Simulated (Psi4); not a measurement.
Single-point calculation, with input and output: C₂H₂F₄

C₂H₂F₄, multiplicity 3, computed with MP2/cc-pVDZ, UHF (Psi4 1.11).

The run did not end well. The geometry is that of the parent species in another charge or spin state. The geometry comes from this level: PBE0-D4/def2-TZVP.

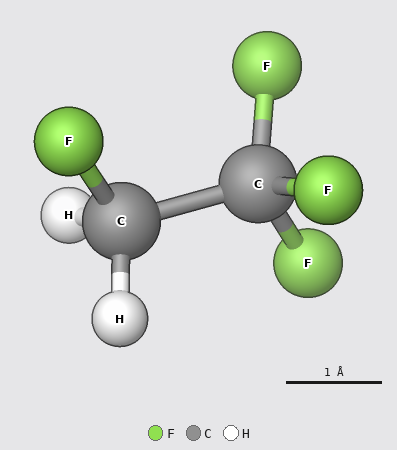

**Figure 1.** The structure (ball-and-stick view, seen at a tilt). Bond lengths as drawn: C–C 1.51 Å, C–F 1.33 to 1.36 Å and C–H 1.09 Å.

### Input (job.dat)
```
memory 1600 MB

molecule geom {
  0 3
  F
  C 1 1.364178
  C 2 1.514264 1 109.80418
  F 3 1.33237 2 111.87985 1 60.62484
  F 3 1.339019 4 108.10307 2 -119.86914
  F 3 1.332309 4 107.85441 5 -116.66945
  H 2 1.092479 1 109.73899 3 119.32752
  H 2 1.092493 7 110.29873 1 -121.01402
  symmetry c1
}

set basis cc-pVDZ
set reference uhf
set puream true
set e_convergence 1e-09
set d_convergence 1e-08
set scf_type pk
set num_frozen_docc 6
set mp2_type conv
set maxiter 100
set mom_start 5

energy("mp2")
```

Run on 1 thread of Intel Xeon (Sapphire Rapids), 64 GiB of memory available, shared host.

Command:
```bash
psi4 job.dat job.out -n 1
```

### The program's output
```
Psi4 1.11 release

   => Loading Basis Set <=

    Name: CC-PVDZ
    Role: ORBITAL
    Keyword: BASIS

         ---------------------------------------------------------
                                   SCF
                              UHF Reference
                        1 Threads,   1525 MiB Core
         ---------------------------------------------------------

  ==> Geometry <==

    Molecular point group: c1
    Full point group: C1

    Geometry (in Angstrom), charge = 0, multiplicity = 3:

       Center              X                  Y                   Z               Mass
    ------------   -----------------  -----------------  -----------------  -----------------
         F           -0.000028942545     1.200285170318    -1.563579036199    18.998403162730
         C           -0.000028942545     1.200285170318    -0.199401036199    12.000000000000
         C           -0.000028942545    -0.224419281293     0.313641542204    12.000000000000
         F            1.077399264953    -0.897056767490    -0.088747680754    18.998403162730
         F           -0.000946636645    -0.202662147785     1.652483454955    18.998403162730
         F           -1.076378973488    -0.897729724185    -0.090302674071    18.998403162730
         H            0.896465830001     1.703940928410     0.169568292582     1.007825032230
         H           -0.896619468524     1.703835416896     0.169521086944     1.007825032230

  Running in c1 symmetry.

  Rotational constants: A =      0.17920  B =      0.09358  C =      0.09220 [cm^-1]
  Rotational constants: A =   5372.36956  B =   2805.47582  C =   2764.03793 [MHz]
  Nuclear repulsion =  273.039974857593165

  Charge       = 0
  Multiplicity = 3
  Electrons    = 50
  Nalpha       = 26
  Nbeta        = 24

  ==> Algorithm <==

  SCF Algorithm Type is PK.
  DIIS enabled.
  MOM enabled.
  Fractional occupation disabled.
  Guess Type is SAD.
  Energy threshold   = 1.00e-09
  Density threshold  = 1.00e-08
  Integral threshold = 1.00e-12

  ==> Primary Basis <==

  Basis Set: CC-PVDZ
    Blend: CC-PVDZ
    Number of shells: 42
    Number of basis functions: 94
    Number of Cartesian functions: 100
    Spherical Harmonics?: true
    Max angular momentum: 2

  ==> Integral Setup <==

  Using in-core PK algorithm.
   Calculation information:
      Number of atoms:                   8
      Number of AO shells:              42
      Number of primitives:            142
      Number of atomic orbitals:       100
      Number of basis functions:        94

      Integral cutoff                 1.00e-12
      Number of threads:                 1

  Performing in-core PK
  Using 19940690 doubles for integral storage.
  We computed 383414 shell quartets total.
  Whereas there are 408156 unique shell quartets.

  ==> DiskJK: Disk-Based J/K Matrices <==

    J tasked:                  Yes
    K tasked:                  Yes
    wK tasked:                  No
    Memory [MiB]:             1144
    Schwarz Cutoff:          1E-12

  Minimum eigenvalue in the overlap matrix is 4.6771594948E-03.
  Reciprocal condition number of the overlap matrix is 9.9832802874E-04.
    Using symmetric orthogonalization.

  ==> Pre-Iterations <==

  SCF Guess: Superposition of Atomic Densities via on-the-fly atomic UHF (no occupation information).

   -------------------------
    Irrep   Nso     Nmo
   -------------------------
     A         94      94
   -------------------------
    Total      94      94
   -------------------------

  ==> Iterations <==

                        Total Energy        Delta E     RMS |[F,P]|

   @UHF iter SAD:  -473.97851309433997   -4.73979e+02   0.00000e+00
   @UHF iter   1:  -474.12508622568708   -1.46573e-01   5.81897e-03 DIIS/ADIIS
   @UHF iter   2:  -474.21351607045858   -8.84298e-02   3.91428e-03 DIIS/ADIIS
   @UHF iter   3:  -474.26009654472898   -4.65805e-02   7.12194e-04 DIIS/ADIIS
   @UHF iter   4:  -474.26455164546644   -4.45510e-03   4.41369e-04 DIIS/ADIIS
   @UHF iter   5:  -474.26631049838994   -1.75885e-03   2.62342e-04 DIIS/ADIIS/MOM
   @UHF iter   6:  -474.26832046150088   -2.00996e-03   2.86905e-04 DIIS/ADIIS/MOM
   @UHF iter   7:  -474.26919816047484   -8.77699e-04   2.91460e-04 DIIS/ADIIS/MOM
   @UHF iter   8:  -474.26608521405814    3.11295e-03   2.68537e-04 DIIS/ADIIS/MOM
   @UHF iter   9:  -473.18452232027028    1.08156e+00   5.79846e-03 DIIS/ADIIS/MOM
[... 81 lines of further cycles ...]
   @UHF iter  91:  -472.92991407958192   -2.05127e-01   4.62999e-03 DIIS/ADIIS/MOM
   @UHF iter  92:  -472.86215459858244    6.77595e-02   4.57562e-03 DIIS/ADIIS/MOM
   @UHF iter  93:  -472.93983008975584   -7.76755e-02   4.30741e-03 DIIS/ADIIS/MOM
   @UHF iter  94:  -473.02088610945412   -8.10560e-02   4.19459e-03 DIIS/ADIIS/MOM
   @UHF iter  95:  -473.02857431894398   -7.68821e-03   3.80089e-03 DIIS/ADIIS/MOM
   @UHF iter  96:  -473.07078194856689   -4.22076e-02   3.97542e-03 DIIS/ADIIS/MOM
   @UHF iter  97:  -472.92929049940153    1.41491e-01   2.26601e-03 DIIS/ADIIS/MOM
   @UHF iter  98:  -472.94312301829621   -1.38325e-02   2.82821e-03 DIIS/ADIIS/MOM
   @UHF iter  99:  -447.49215099601753    2.54510e+01   1.59644e-02 DIIS/ADIIS/MOM
   @UHF iter 100:  -472.63996900971335   -2.51478e+01   5.44506e-03 DIIS/ADIIS/MOM

PsiException: Could not converge SCF iterations in 100 iterations.

  Failed to converge.

psi4.driver.p4util.exceptions.SCFConvergenceError: Could not converge SCF iterations in 100 iterations.

Printing out the relevant lines from the Psithon --> Python processed input file:
    core.set_global_option("SCF_TYPE", "pk")
    core.set_global_option("NUM_FROZEN_DOCC", 6)
    core.set_global_option("MP2_TYPE", "conv")
    core.set_global_option("MAXITER", 100)
    core.set_global_option("MOM_START", 5)
--> energy("mp2")

!-------------------------------------------------------!
!                                                       !
!  Could not converge SCF iterations in 100 iterations. !
!                                                       !
!-------------------------------------------------------!

    Psi4 run time: 0:00:08.45
```

### What the run reported

| quantity | value |
| --- | --- |
| outcome | not converged |
| wall time | 9.6 s |
| peak memory | 0.35 GiB |

### What went wrong

The run did not converge: “Could not converge SCF iterations in 100 iterations.” Its last values are not results. The record of the run, not the program, notes: occupations held by overlap or a lasting level shift; may not be the lowest state.
